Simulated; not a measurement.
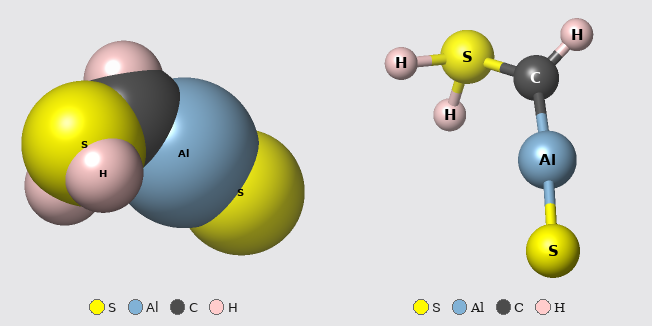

The same structure drawn twice, from different directions.

The geometry was computed by an optimisation with PBE0-D4/def2-TZVP. No frequency run is at hand to confirm it as a minimum.

Description:

The molecule is CH3AlS2. This geometry has Cs symmetry. Coordination: 1 S trigonal pyramidal; 1 Al linear; 1 C trigonal planar.

Timing: the PBE0-D4/def2-TZVP run behind this (7 atoms in its input) took 1.9 min of wall time on 2 threads of AMD EPYC 7B13. The host was shared, so the time is rough. The program was a development build.
